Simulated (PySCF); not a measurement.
# C6H11S−: runs on many settings

Which settings matter for C6H11S− (`C=CCC(C)(C)[S-]`)?

Computed with PySCF 2.14.0, with density-fitted response routines of our own, on a single molecule in the gas phase. Atoms count from 0, in the outputs and in this text.

### Step 1. The starting structure

18 atoms, charge -1, multiplicity 1; geometry from: GFN2-xTB.

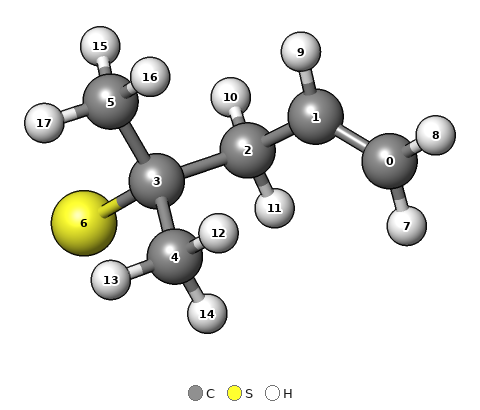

The starting geometry (carbon grey, sulfur yellow, hydrogen white), atoms numbered; sticks join atoms by distance.

### Step 2. NMR shieldings: PBE0/6-31G

What the job is given:

```
{"job": {"kind": "nmr", "xc": "PBE0", "basis": "6-31G", "pop": true, "grid": 3, "scf": {"aux": "def2-qzvpp-jkfit"}}, "charge": -1, "multiplicity": 1}
C      2.142025    -0.599463    -1.132735
C      1.485980    -0.560440     0.021118
C      0.798563     0.634531     0.568839
C     -0.756034     0.568110     0.489774
C     -1.191978     0.399830    -0.966010
C     -1.283851    -0.602391     1.321106
S     -1.415369     2.119174     1.148620
H      2.253642     0.280179    -1.746572
H      2.586994    -1.506407    -1.515981
H      1.396993    -1.469846     0.606139
H      1.054990     0.765519     1.623988
H      1.111432     1.531274     0.029212
H     -0.811665    -0.532901    -1.393328
H     -2.280020     0.398849    -1.021086
H     -0.824813     1.234584    -1.560809
H     -0.938802    -0.514619     2.350584
H     -0.964010    -1.567169     0.916233
H     -2.372836    -0.572497     1.329285
```

Level: GIAO PBE0/6-31G NMR shielding, non-relativistic, gas phase.

On the command line:

```sh
$ OMP_NUM_THREADS=1 python probes_run.py task.json out
```

One launch serves the whole session: the jobs run in the order shown.

The program printed:

```text
final grid: 211480 points
cycle   1  E = -632.8146709683  dE =  6.673e-01  |g| = 5.671e-01  |ddm| = 3.838e+00
cycle   2  E = -632.8204380981  dE = -5.767e-03  |g| = 5.712e-01  |ddm| = 2.510e+00
cycle   3  E = -632.9313303308  dE = -1.109e-01  |g| = 4.422e-02  |ddm| = 1.402e+00
cycle   4  E = -632.9317593966  dE = -4.291e-04  |g| = 2.451e-02  |ddm| = 1.150e-01
cycle   5  E = -632.9319476296  dE = -1.882e-04  |g| = 4.046e-03  |ddm| = 5.026e-02
cycle   6  E = -632.9319520241  dE = -4.394e-06  |g| = 1.568e-03  |ddm| = 6.254e-03
cycle   7  E = -632.9319526973  dE = -6.733e-07  |g| = 4.229e-04  |ddm| = 2.698e-03
cycle   8  E = -632.9319527486  dE = -5.129e-08  |g| = 1.414e-04  |ddm| = 1.002e-03
cycle   9  E = -632.9319527554  dE = -6.793e-09  |g| = 3.745e-05  |ddm| = 3.261e-04
cycle  10  E = -632.9319527559  dE = -4.718e-10  |g| = 1.232e-05  |ddm| = 9.302e-05
converged SCF energy = -632.9319527559

GIAO shielding tensors (ppm)
atom      isotropic    diamagn.    paramagn.     s11        s22        s33       span
  0 C       95.874     257.261    -161.387      1.747    116.299    169.576    167.829
  1 C       61.222     253.628    -192.406    -52.585     58.556    177.695    230.280
  2 C      140.926     243.193    -102.268    113.543    139.111    170.123     56.580
  3 C      156.768     235.972     -79.204    144.462    154.797    171.045     26.582
  4 C      163.528     248.656     -85.128    144.013    154.247    192.324     48.311
  5 C      164.122     248.804     -84.682    144.385    152.181    195.799     51.415
  6 S      504.672    1056.783    -552.110    261.068    339.942    913.007    651.939
  7 H       28.130      32.901      -4.771     24.990     27.060     32.342      7.352
  8 H       28.398      30.872      -2.474     25.586     27.364     32.246      6.660
  9 H       26.620      31.532      -4.912     23.291     26.151     30.418      7.127
 10 H       30.147      31.530      -1.384     26.387     30.591     33.462      7.075
 11 H       30.129      32.255      -2.127     25.420     31.050     33.915      8.495
 12 H       31.329      31.940      -0.611     26.352     30.199     37.435     11.082
 13 H       31.615      32.669      -1.053     28.617     29.805     36.424      7.806
 14 H       31.848      32.146      -0.298     28.710     29.753     37.079      8.369
 15 H       31.768      32.078      -0.310     28.607     29.517     37.181      8.574
 16 H       31.378      31.838      -0.459     26.205     29.583     38.347     12.142
 17 H       31.383      32.531      -1.147     28.087     29.708     36.354      8.267
```

It took 23 s on 1 thread of Arm Neoverse V1, shared host; peak memory 0.55 GiB.

Shifts follow as δ = σ(reference) − σ, with reference shieldings (ppm) from runs at the same level and on the same kind of geometry: 1H TMS 33.07, 13C TMS 201.7. The references are single molecules in the gas phase. Atoms listed in one row are averaged.

| atoms | environment | σ (ppm) | δ (ppm) |
| --- | --- | --- | --- |
| C1 | alkene CH | 61.2 | 140.5 |
| C0 | terminal =CH2 carbon | 95.9 | 105.9 |
| C2 | allylic sp3 CH2 | 140.9 | 60.8 |
| C3 | fully substituted sp3 carbon bonded to S | 156.8 | 45.0 |
| C4, C5 | methyl carbon | 163.8 | 37.9 |
| H9 | hydrogen on an alkene CH | 26.62 | 6.45 |
| H7 | hydrogen on a terminal =CH2 carbon | 28.13 | 4.94 |
| H8 | hydrogen on a terminal =CH2 carbon | 28.40 | 4.67 |
| H10, H11 | hydrogen on an allylic sp3 CH2 | 30.14 | 2.93 |
| H12, H13, H14, H15, H16, H17 | hydrogen on a methyl carbon | 31.55 | 1.52 |
| S6 | sulfur bonded to C | 505 | – |

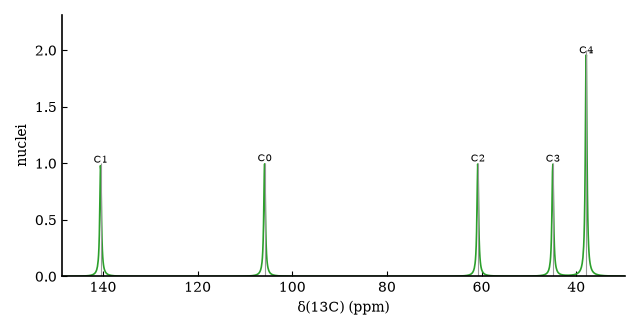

13C lines at the computed shifts, without couplings. Lines are broadened to a width of 0.41 ppm (Lorentzian).

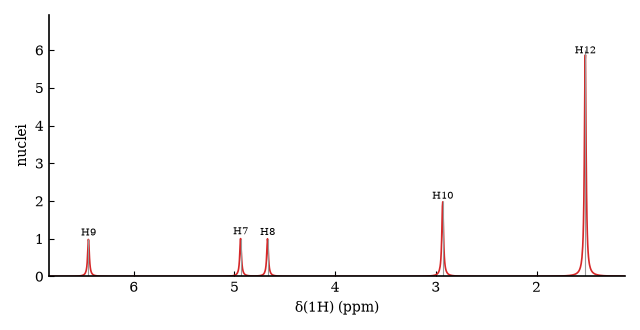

1H lines at the computed shifts, without couplings. Lines are broadened to a width of 0.02 ppm (Lorentzian).

Charges from the same density, by scheme (e):

```csv
atoms,Mulliken,IAO,Hirshfeld,ESP fit
C0,-0.37,-0.37,-0.14,-0.71
C1,-0.07,-0.12,-0.03,0.19
C2,-0.31,-0.28,-0.07,-0.39
C3,-0.26,0.01,0.02,0.30
"C4, C5",-0.42,-0.43,-0.13,-0.60
S6,-0.58,-0.79,-0.69,-0.90
```

ESP fit charges:

C0 -0.71; C1 0.19; C2 -0.39; C3 0.30; C4 -0.64; C5 -0.57; S6 -0.90; H7 0.24; H8 0.19; H9 0.08; H10 0.12; H11 0.15; H12 0.16; H13 0.18; H14 0.17; H15 0.15; H16 0.11; H17 0.17

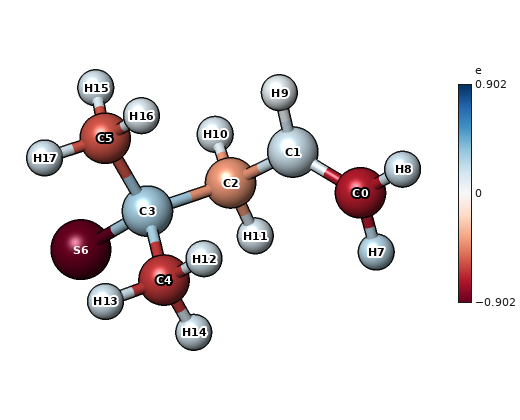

ESP fit charges, as colours on the atoms.

Mayer bond orders: C0–C1 1.92, C1–C2 0.97, C2–C3 0.90, C3–C4 0.94, C3–C5 0.94, C3–S6 1.07.

Orbitals, density, ELF and potential are computed afterwards from the orbital file.

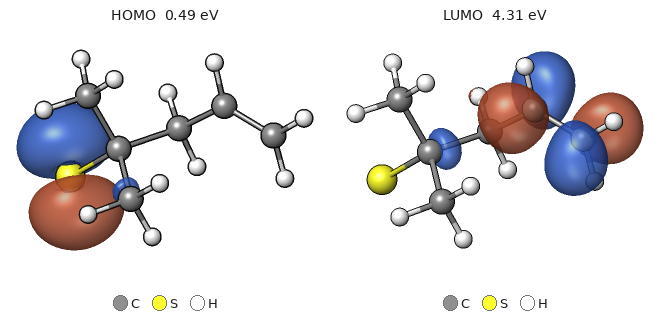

Frontier orbitals at PBE0/6-31G; each surface holds 70 % of the orbital's density, blue and red mark the sign.

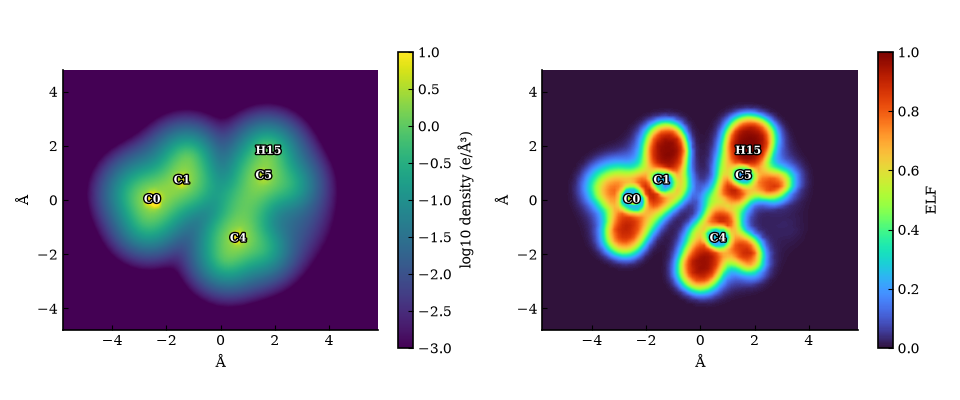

Density (left) and ELF (right) in a plane through or near 5 of the atoms.

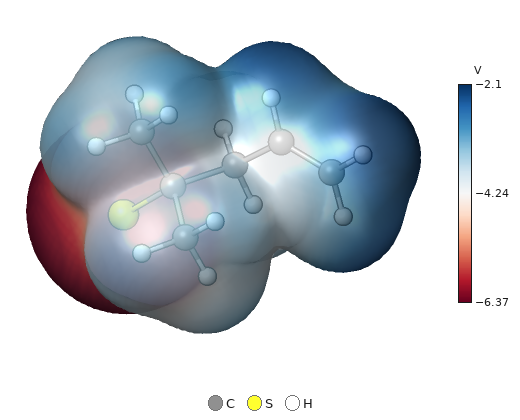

Electrostatic potential on the surface of density 0.002 e/bohr³; red is low, blue high. It runs from -6.37 V near S6 to -2.10 V near H8.

### Step 3. Shielding tensors: CAM-B3LYP/pcSseg-1

The job, as its differences from that of step 2:

```diff
@@ -1,2 +1,2 @@
-{"job": {"kind": "nmr", "xc": "PBE0", "basis": "6-31G", "pop": true, "grid": 3, "scf": {"aux": "def2-qzvpp-jkfit"}}, "charge": -1, "multiplicity": 1}
+{"job": {"kind": "nmr", "xc": "CAM-B3LYP", "basis": "pcSseg-1", "pop": false, "gauge": [10, 10, 10], "scf": {"max_cycle": 84}}, "charge": -1, "multiplicity": 1}
 C      2.142025    -0.599463    -1.132735
```

Method: common gauge origin CAM-B3LYP/pcSseg-1 NMR shielding, non-relativistic, gas phase.

The program printed:

```text
final grid: 138088 points
cycle   1  E = -633.1776717959  dE =  7.673e-01  |g| = 5.434e-01  |ddm| = 3.652e+00
cycle   2  E = -633.2269759713  dE = -4.930e-02  |g| = 4.590e-01  |ddm| = 1.918e+00
cycle   3  E = -633.2811713052  dE = -5.420e-02  |g| = 3.659e-02  |ddm| = 8.620e-01
cycle   4  E = -633.2813957791  dE = -2.245e-04  |g| = 2.034e-02  |ddm| = 6.559e-02
cycle   5  E = -633.2814873167  dE = -9.154e-05  |g| = 9.518e-03  |ddm| = 3.724e-02
cycle   6  E = -633.2815121308  dE = -2.481e-05  |g| = 1.791e-03  |ddm| = 1.397e-02
cycle   7  E = -633.2815132577  dE = -1.127e-06  |g| = 6.201e-04  |ddm| = 3.698e-03
cycle   8  E = -633.2815134482  dE = -1.905e-07  |g| = 1.402e-04  |ddm| = 2.509e-03
cycle   9  E = -633.2815134566  dE = -8.462e-09  |g| = 7.947e-05  |ddm| = 4.210e-04
cycle  10  E = -633.2815134587  dE = -2.095e-09  |g| = 1.932e-05  |ddm| = 1.976e-04
cycle  11  E = -633.2815134588  dE = -1.339e-10  |g| = 3.688e-06  |ddm| = 4.382e-05
converged SCF energy = -633.2815134588

GIAO shielding tensors (ppm)
atom      isotropic    diamagn.    paramagn.     s11        s22        s33       span
  0 C       29.648     189.235    -159.587   -144.417     -9.848    243.209    387.626
  1 C       78.238     512.574    -434.336      5.671     45.144    183.900    178.230
  2 C      316.416    1132.074    -815.658    129.288    368.133    451.826    322.538
  3 C       68.066     379.760    -311.693   -139.433     14.249    329.383    468.816
  4 C      -64.630    -379.776     315.146   -236.916   -188.953    231.979    468.895
  5 C       45.010      26.135      18.876   -118.966    -60.433    314.430    433.396
  6 S      478.541    1446.229    -967.688    171.412    258.697   1005.514    834.102
  7 H       50.413     223.804    -173.392   -121.806     21.151    251.893    373.698
  8 H      -85.441    -575.932     490.492   -230.408   -173.711    147.796    378.204
  9 H       12.789    -112.619     125.408   -151.760    -40.100    230.227    381.987
 10 H      303.632    1464.796   -1161.164     25.022    406.226    479.648    454.627
 11 H      221.398     996.220    -774.822    -20.472    273.821    410.845    431.317
 12 H     -169.465   -1020.031     850.566   -353.455   -271.430    116.489    469.944
 13 H     -258.867   -1205.884     947.018   -448.469   -398.029     69.897    518.366
 14 H      -33.292     -43.840      10.548   -228.315    -96.408    224.847    453.163
 15 H      132.868     746.613    -613.745   -109.464    159.183    348.886    458.350
 16 H     -117.171    -774.939     657.768   -294.414   -215.953    158.856    453.270
 17 H     -186.144    -905.347     719.203   -362.184   -318.589    122.340    484.524
```

It took 20 s on 1 thread of Arm Neoverse V1, shared host; peak memory 1.1 GiB.

A normal end doesn't make this result sound: a common gauge origin replaces GIAOs, so the shieldings depend on where the origin lies. Its shieldings differ from those of step 2 (PBE0/6-31G) by up to 290 ppm (H13).

(Continued in part 2 of 2.)
